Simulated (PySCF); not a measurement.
**GW calculation, with input and output: CH$_{4}$NOSi**

- system: CH$_{4}$NOSi, multiplicity 2
- method: G0W0 (TPSSh)/6-31G*, UKS (PySCF 2.14.0)

The geometry comes from this level: GFN2-xTB.

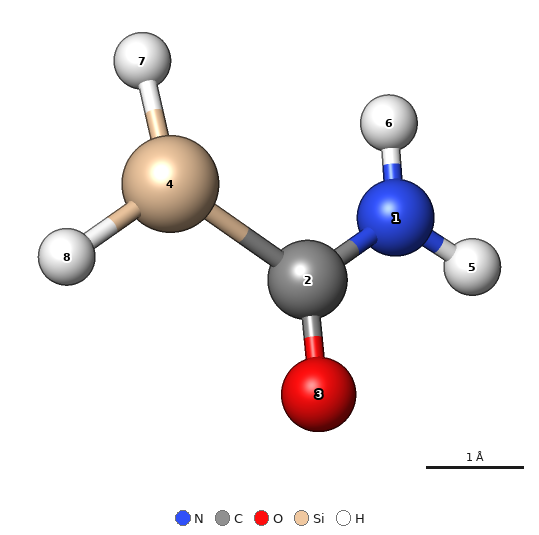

Figure 1. The input geometry (ball-and-stick view, seen at a tilt; atoms are numbered from 1 in the order of the input).

## Results in brief

```csv
quantity,value
outcome,converged
total energy,−459.924545 hartree
basis functions,68
⟨S²⟩,0.756
dipole moment,3.40 D
hardware,"1 thread of Arm Neoverse V1, 24 GiB of memory available, shared host"
wall time,2.8 min
peak memory,0.47 GiB
```

## Input (run.py)
```python
from pyscf import gto, dft
from pyscf.gw.ugw_ac import UGWAC

molecule = gto.M(
    atom='''
N    0.095860   1.353970  -0.170390
C    0.637640   0.115570  -0.001580
O    1.846940  -0.062770  -0.045320
Si  -0.521540  -1.310360   0.349820
H    0.709190   2.139400  -0.316880
H   -0.892290   1.517610  -0.111050
H   -1.928160  -1.119270   0.024240
H    0.052360  -2.634160   0.271160
''',
    verbose=3,
    spin=1,
    basis='6-31g*',
    max_memory=1860,
    charge=0,
)

mf = dft.UKS(molecule)
mf.xc = 'tpssh'
mf.conv_tol = 1e-10
mf.grids.level = 8
mf.kernel()
if not mf.converged:
    mf = mf.newton().run(mf.mo_coeff, mf.mo_occ)

energy = mf.e_tot
print('E(%s) = %.9f' % ('TPSSH', energy))

nocc = molecule.nelec[0]
orbs = list(range(max(0, nocc - 2), min(molecule.nao, nocc + 2)))
mygw = UGWAC(mf)
mygw.orbs = orbs
mygw.kernel()
for s in range(2):
    print('spin', s)
    for p in orbs:
        print('%4d %12.4f %12.4f' % (p + 1, mf.mo_energy[s][p] * 27.211386, mygw.mo_energy[s][p] * 27.211386))
```

Command:
```bash
OMP_NUM_THREADS=1 python run.py
```

## Log
```
WARN: HOMO -0.173511490864948 >= LUMO -0.173511490864946

converged SCF energy = -459.924544770421  <S^2> = 0.75592144  2S+1 = 2.0059127
E(TPSSH) = -459.924544770

WARN: GW QP energies may not be sorted from min to max

spin 0
  19      -6.1950      -8.1661
  20      -5.2792      -7.2559
  21       0.1020       3.1849
  22       0.7539       3.5202
spin 1
  19      -6.0553      -8.0757
  20      -2.8379      -0.0729
  21       0.5809       3.6131
  22       1.0954       3.7838
```
